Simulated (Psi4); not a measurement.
# Energy and gradient calculation of ZnH2O2

- system: ZnH2O2 (Zn(OH)2), SMILES [OH][Zn][OH]
- method: PBE0/pcseg-1, RKS (Psi4 1.11)

The geometry comes from this level: GFN2-xTB.

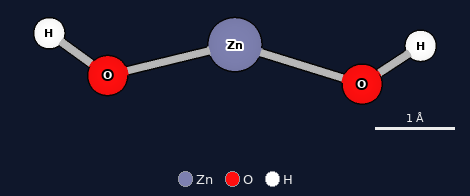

Figure 1. The input geometry (ball-and-stick view, seen at a tilt). Sticks mark near contacts.

**The input (calc.in)**
```
memory 1600 MB

molecule {
  0 1
  Zn     0.151180     0.093360    -0.007670
  O     -0.469700     0.242230     1.575290
  H     -0.047260     0.755810     2.260590
  O     -0.110550    -0.605090    -1.542060
  H      0.476330    -0.486310    -2.286150
  symmetry c1
}

set {
  basis                pcseg-1
  puream               true
  e_convergence        1e-09
  d_convergence        1e-08
  scf_type             pk
  dft_radial_points    99
  dft_spherical_points 590
}

result, w = gradient('pbe0', return_wfn=True)
oeprop(w, 'WIBERG_LOWDIN_INDICES', 'MAYER_INDICES', 'LOWDIN_CHARGES')
```

Launch command:
```bash
psi4 calc.in calc.out -n 1
```

**What the program printed**
```
Psi4 1.11 release

gradient() will perform analytic gradient computation.

   => Loading Basis Set <=

    Name: PCSEG-1
    Role: ORBITAL
    Keyword: BASIS

         ---------------------------------------------------------
                                   SCF
                              RKS Reference
                        1 Threads,   1525 MiB Core
         ---------------------------------------------------------

  ==> Geometry <==

    Molecular point group: c1
    Full point group: C1

    Geometry (in Angstrom), charge = 0, multiplicity = 1:

       Center              X                  Y                   Z               Mass
    ------------   -----------------  -----------------  -----------------  -----------------
         ZN           0.142846011910     0.088906837068    -0.007827395674    63.929142010000
         O           -0.478033988090     0.237776837068     1.575132604326    15.994914619570
         H           -0.055593988090     0.751356837068     2.260432604326     1.007825032230
         O           -0.118883988090    -0.609543162932    -1.542217395674    15.994914619570
         H            0.467996011910    -0.490763162932    -2.286307395674     1.007825032230

  Running in c1 symmetry.

  Rotational constants: A =      2.85841  B =      0.17592  C =      0.16572 [cm^-1]
  Rotational constants: A =  85692.88022  B =   5274.00338  C =   4968.23338 [MHz]
  Nuclear repulsion =  183.723740984777663

  Charge       = 0
  Multiplicity = 1
  Electrons    = 48
  Nalpha       = 24
  Nbeta        = 24

  ==> Algorithm <==

  SCF Algorithm Type is PK.
  DIIS enabled.
  MOM disabled.
  Fractional occupation disabled.
  Guess Type is SAD.
  Energy threshold   = 1.00e-09
  Density threshold  = 1.00e-08
  Integral threshold = 1.00e-12

  ==> Primary Basis <==

  Basis Set: PCSEG-1
    Blend: PCSEG-1
    Number of shells: 29
    Number of basis functions: 69
    Number of Cartesian functions: 76
    Spherical Harmonics?: true
    Max angular momentum: 3

  ==> DFT Potential <==

   => LibXC <=

    Version 7.1.2

   => Composite Functional: PBE0 <=

    PBE0 Hyb-GGA Exchange-Correlation Functional

    Deriv               =              1
    GGA                 =           TRUE
    Meta                =          FALSE

    Exchange Hybrid     =           TRUE
    MP2 Hybrid          =          FALSE

   => Exchange Functionals <=

    0.7500   Perdew, Burke & Ernzerhof

   => Exact (HF) Exchange <=

    0.2500               HF

   => Correlation Functionals <=

    1.0000   Perdew, Burke & Ernzerhof

   => LibXC Density Thresholds  <==

    XC_HYB_GGA_XC_PBEH:  1.00E-15

   => Molecular Quadrature <=

    Radial Scheme          =       TREUTLER
    Pruning Scheme         =           NONE
    Nuclear Scheme         =       TREUTLER

    Blocking Scheme        =         OCTREE
    BS radius alpha        =              1
    Pruning alpha          =              1
    Radial Points          =             99
    Spherical Points       =            590
    Total Points           =         280504
    Total Blocks           =           2117
    Max Points             =            256
    Max Functions          =             68
    Weights Tolerance      =       1.00E-15

  ==> Integral Setup <==

  Using in-core PK algorithm.
   Calculation information:
      Number of atoms:                   5
      Number of AO shells:              29
      Number of primitives:             67
      Number of atomic orbitals:        76
      Number of basis functions:        69

      Integral cutoff                 1.00e-12
      Number of threads:                 1

  Performing in-core PK
  Using 5834640 doubles for integral storage.
  We computed 84672 shell quartets total.
  Whereas there are 94830 unique shell quartets.

  ==> DiskJK: Disk-Based J/K Matrices <==

    J tasked:                  Yes
    K tasked:                  Yes
    wK tasked:                  No
    Memory [MiB]:              747
    Schwarz Cutoff:          1E-12

  Cached 100.0% of DFT collocation blocks in 0.387 [GiB].

  Minimum eigenvalue in the overlap matrix is 2.4166733225E-02.
  Reciprocal condition number of the overlap matrix is 6.5353273329E-03.
    Using symmetric orthogonalization.

  ==> Pre-Iterations <==

  SCF Guess: Superposition of Atomic Densities via on-the-fly atomic UHF (no occupation information).

   -------------------------
    Irrep   Nso     Nmo
   -------------------------
     A         69      69
   -------------------------
    Total      69      69
   -------------------------

  ==> Iterations <==

                        Total Energy        Delta E     RMS |[F,P]|

   @RKS iter SAD: -1927.09358796875267   -1.92709e+03   0.00000e+00
   @RKS iter   1: -1929.05130746120835   -1.95772e+00   2.46348e-02 DIIS/ADIIS
   @RKS iter   2: -1902.98621133466463    2.60651e+01   1.07362e-01 ADIIS
   @RKS iter   3: -1929.08596558640215   -2.60998e+01   3.34154e-02 DIIS/ADIIS
   @RKS iter   4: -1930.40724332336663   -1.32128e+00   1.81117e-03 DIIS/ADIIS
   @RKS iter   5: -1930.41077506389001   -3.53174e-03   1.00195e-03 DIIS/ADIIS
   @RKS iter   6: -1930.41256421594107   -1.78915e-03   2.03482e-04 DIIS/ADIIS
   @RKS iter   7: -1930.41263248618498   -6.82702e-05   4.17448e-05 DIIS
   @RKS iter   8: -1930.41263493030920   -2.44412e-06   9.52630e-06 DIIS
   @RKS iter   9: -1930.41263505323354   -1.22924e-07   1.77371e-06 DIIS
   @RKS iter  10: -1930.41263505689585   -3.66231e-09   6.81826e-07 DIIS
   @RKS iter  11: -1930.41263505771258   -8.16726e-10   1.11498e-07 DIIS
   @RKS iter  12: -1930.41263505773509   -2.25100e-11   8.63977e-09 DIIS
  Energy and wave function converged.

  ==> Post-Iterations <==

   Electrons on quadrature grid:
      Ntotal   =   47.9999999663 ; deviation = -3.368e-08

    Orbital Energies [Eh]
    ---------------------

    Doubly Occupied:

       1A   -347.492807     2A    -42.275082     3A    -37.241929
       4A    -37.241503     5A    -37.237958     6A    -19.160703
       7A    -19.160687     8A     -4.875525     9A     -3.271330
      10A     -3.269451    11A     -3.267125    12A     -0.983198
      13A     -0.972134    14A     -0.563917    15A     -0.561242
      16A     -0.534566    17A     -0.528797    18A     -0.528114
      19A     -0.456694    20A     -0.418466    21A     -0.324461
      22A     -0.317554    23A     -0.310857    24A     -0.282557

    Virtual:

      25A     -0.034140    26A      0.081914    27A      0.100032
      28A      0.139069    29A      0.169190    30A      0.241675
      31A      0.429334    32A      0.632119    33A      0.637644
      34A      0.775501    35A      0.780769    36A      0.792313
      37A      0.837596    38A      0.876827    39A      0.923371
      40A      0.954523    41A      0.979125    42A      1.081179
      43A      1.186776    44A      1.354525    45A      1.515175
      46A      1.541804    47A      1.740949    48A      1.742931
      49A      1.927591    50A      2.048893    51A      2.269051
      52A      2.390583    53A      2.447923    54A      2.456396
      55A      2.503749    56A      2.716248    57A      2.771725
      58A      2.780278    59A      2.841258    60A      2.928078
      61A      3.553317    62A      3.593050    63A      5.606255
      64A      5.606331    65A      5.614939    66A      5.617358
      67A      5.627638    68A      5.699670    69A      5.726330

    Final Occupation by Irrep:
              A
    DOCC [    24 ]
    NA   [    24 ]
    NB   [    24 ]

  @RKS Final Energy: -1930.41263505773509

   => Energetics <=

    Nuclear Repulsion Energy =            183.7237409847776632
    One-Electron Energy =               -3058.5890319174563956
    Two-Electron Energy =                1011.5558376995629715
    DFT Exchange-Correlation Energy =     -67.1031818246192131
    Empirical Dispersion Energy =           0.0000000000000000
    VV10 Nonlocal Energy =                  0.0000000000000000
    Total Energy =                      -1930.4126350577350877

Computation Completed

Properties will be evaluated at   0.000000,   0.000000,   0.000000 [a0]

Properties computed using the SCF density matrix

 Multipole Moments:

 ------------------------------------------------------------------------------------
     Multipole            Electronic (a.u.)      Nuclear  (a.u.)        Total (a.u.)
 ------------------------------------------------------------------------------------

 L = 1.  Multiply by 2.5417464519 to convert [e a0] to [Debye]
 Dipole X            :          1.4601567           -0.1465699            1.3135869
 Dipole Y            :          0.9077647           -0.0875545            0.8202102
 Dipole Z            :         -0.0795933            0.0049605           -0.0746328
 Magnitude           :                                                    1.5504275

 ------------------------------------------------------------------------------------

	total time  =         12 seconds =       0.20 minutes

         ------------------------------------------------------------
                                   SCF GRAD
         ------------------------------------------------------------

  ==> Geometry <==

    Molecular point group: c1
    Full point group: C1

    Geometry (in Angstrom), charge = 0, multiplicity = 1:

       Center              X                  Y                   Z               Mass
    ------------   -----------------  -----------------  -----------------  -----------------
         ZN           0.142846011910     0.088906837068    -0.007827395674    63.929142010000
         O           -0.478033988090     0.237776837068     1.575132604326    15.994914619570
         H           -0.055593988090     0.751356837068     2.260432604326     1.007825032230
         O           -0.118883988090    -0.609543162932    -1.542217395674    15.994914619570
         H            0.467996011910    -0.490763162932    -2.286307395674     1.007825032230

  Nuclear repulsion =  183.723740984777663

  ==> Basis Set <==

  Basis Set: PCSEG-1
    Blend: PCSEG-1
    Number of shells: 29
    Number of basis functions: 69
    Number of Cartesian functions: 76
    Spherical Harmonics?: true
    Max angular momentum: 3

  ==> DirectJKGrad: Integral-Direct SCF Gradients <==

    Gradient:                    1
    J tasked:                  Yes
    K tasked:                  Yes
    wK tasked:                  No
    Integrals threads:           1
    Schwarz Cutoff:          1E-12

  ==> DFT Potential <==

   => LibXC <=

    Version 7.1.2

   => Composite Functional: PBE0 <=

    PBE0 Hyb-GGA Exchange-Correlation Functional

    Deriv               =              1
    GGA                 =           TRUE
    Meta                =          FALSE

    Exchange Hybrid     =           TRUE
    MP2 Hybrid          =          FALSE

   => Exchange Functionals <=

    0.7500   Perdew, Burke & Ernzerhof

   => Exact (HF) Exchange <=

    0.2500               HF

   => Correlation Functionals <=

    1.0000   Perdew, Burke & Ernzerhof

   => LibXC Density Thresholds  <==

    XC_HYB_GGA_XC_PBEH:  1.00E-15

   => Molecular Quadrature <=

    Radial Scheme          =       TREUTLER
    Pruning Scheme         =           NONE
    Nuclear Scheme         =       TREUTLER

    Blocking Scheme        =         OCTREE
    BS radius alpha        =              1
    Pruning alpha          =              1
    Radial Points          =             99
    Spherical Points       =            590
    Total Points           =         280504
    Total Blocks           =           2117
    Max Points             =            256
    Max Functions          =             68
    Weights Tolerance      =       1.00E-15

  -Total Gradient:
     Atom            X                  Y                   Z
    ------   -----------------  -----------------  -----------------
       1       -0.002839203079    -0.001896531997    -0.000163285634
       2        0.008574864602    -0.006717761117    -0.035438548606
       3       -0.002629143366    -0.003231619077    -0.004396766017
       4        0.000469713075     0.012591258799     0.035542888248
       5       -0.003569078693    -0.000741029493     0.004455353604

	total time  =          6 seconds =       0.10 minutes

Properties will be evaluated at   0.000000,   0.000000,   0.000000 [a0]
OEProp: No title given, name of density matrix used for the following properties is 'SCF density'
  Lowdin Charges: (a.u.)
   Center  Symbol    Alpha    Beta     Spin     Total
       1    ZN    14.69753 14.69753  0.00000  0.60493
       2     O     4.21245  4.21245  0.00000 -0.42491
       3     H     0.43885  0.43885  0.00000  0.12229
       4     O     4.21241  4.21241  0.00000 -0.42482
       5     H     0.43875  0.43875  0.00000  0.12250

  Total alpha = 24.00000, Total beta = 24.00000, Total charge =  0.00000

  Mayer Bond Indices:

  Irrep: 1 Size: 5 x 5

                 1                   2                   3                   4                   5

    1     0.00000000000000     0.91059385967910     0.02094339771389     0.91043168975814     0.02108520659184
    2     0.91059385967910     0.00000000000000     0.94735513090903     0.02909609156431     0.00168489129550
    3     0.02094339771389     0.94735513090903     0.00000000000000     0.00166366737239     0.00037439295749
    4     0.91043168975814     0.02909609156431     0.00166366737239     0.00000000000000     0.94717378151753
    5     0.02108520659184     0.00168489129550     0.00037439295749     0.94717378151753     0.00000000000000

  Atomic Valences:

 #  #
 Irrep: 1
      1:    1.863054153742961
      2:    1.888729973447936
      3:    0.970336588952802
      4:    1.888365230212370
      5:    0.970318272362359

  Wiberg Bond Indices using Orthogonal Lowdin Orbitals:

  Irrep: 1 Size: 5 x 5

                 1                   2                   3                   4                   5

    1     0.00000000000000     1.15994830779580     0.04201534944236     1.16113701646744     0.04191615539895
    2     1.15994830779580     0.00000000000000     1.11324358954096     0.03277570614136     0.00279123282480
    3     0.04201534944236     1.11324358954096     0.00000000000000     0.00278351191554     0.00042229187785
    4     1.16113701646744     0.03277570614136     0.00278351191554     0.00000000000000     1.11304664519553
    5     0.04191615539895     0.00279123282480     0.00042229187785     1.11304664519553     0.00000000000000

  Atomic Valences:

 #  #
 Irrep: 1
      1:    2.405016829104557
      2:    2.308758836302934
      3:    1.158464742776712
      4:    2.309742879719882
      5:    1.158176325297134

    Psi4 run time: 0:00:18.62
```

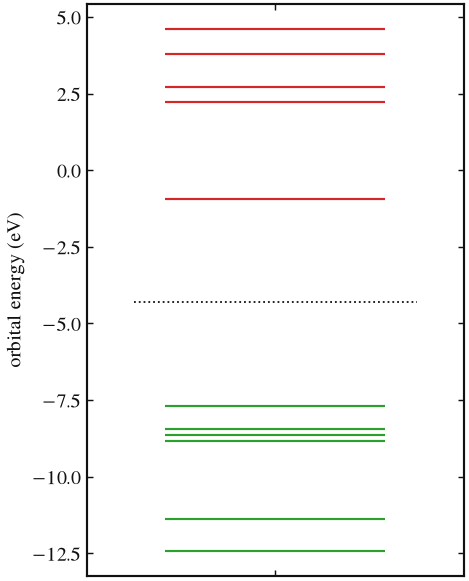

Figure 2. Orbital energies near the frontier; the dotted line parts filled from empty levels, and levels within 0.02 eV of each other stand side by side. Highest filled −7.69 eV, lowest empty −0.93 eV, 6.76 eV apart.

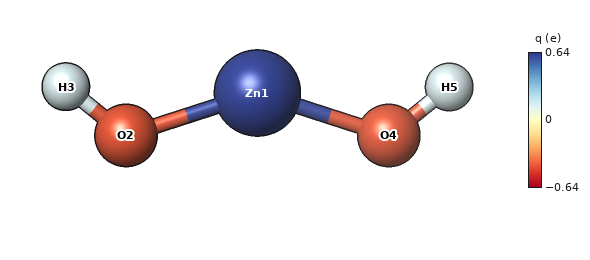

Figure 3. Löwdin charges, as the colour of each atom (ball-and-stick view, seen on its broad side; atoms are numbered from 1 in the order of the input). By element: Zn +0.60, O −0.42 and H +0.12 e.

**Summary**

- outcome: converged
- total energy: −1930.412635 hartree
- basis functions: 69
- largest force: 1.939 eV/Å
- HOMO: −7.69 eV
- LUMO: −0.93 eV
- dipole moment: 3.94 D
- hardware: 1 thread of AMD EPYC (Zen 3), 64 GiB of memory available, shared host
- wall time: 21 s
- peak memory: 0.67 GiB
